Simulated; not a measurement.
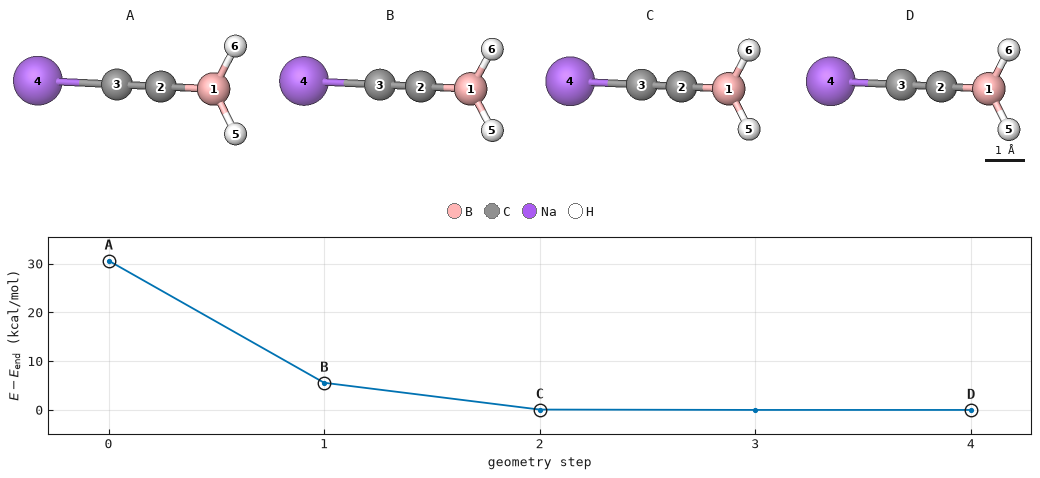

Frames of a relaxation of C₂H₂BNa, marked on the history of the run. Style: ball-and-stick. Shown at a tilt.



All numbers below come from an electronic-structure code, RKS PBE-D4/def2-SVP. (force threshold 0.03 eV/Å; at most 250 steps)

What happens along the run?

Answer. After 4 geometry steps the energy has fallen by 30.6 kcal/mol. Largest force component: 6.3 eV/Å at the start, 0.0069 eV/Å at the end. Na4 moves most after the best rigid fit: 0.40 Å. Largest moves by element: Na 0.40 Å, H 0.23 Å, B 0.15 Å, C 0.14 Å. Among the contacts that change: C3–Na4 2.494 → 2.234 Å, B1–C2 1.664 → 1.494 Å, C2–C3 1.384 → 1.259 Å, B1–H5 1.345 → 1.223 Å. From step 0 to 1: Na4 moves most (0.19 Å), energy −25.0 kcal/mol. From step 1 to 2: Na4 moves most (0.19 Å), energy −5.50 kcal/mol. From step 2 to 4: Na4 moves most (0.02 Å), energy −0.08 kcal/mol.

| step | E − E(0), kcal/mol | largest force component, eV/Å |
| --- | --- | --- |
| 0 | 0.00 | 6.2550 |
| 1 | -25.05 | 1.5870 |
| 2 | -30.55 | 0.4297 |
| 3 | -30.62 | 0.0665 |
| 4 | -30.62 | 0.0069 |

Time and hardware: the run behind this (6 atoms in its input) needed 4.9 s (wall time) on 2 threads of Arm Neoverse V2. Command: `dft run in.yaml --threads 2 --pin off --events-out ev --progress --plain --max-ram 4352MiB`. The host was shared, and the program was a development build.
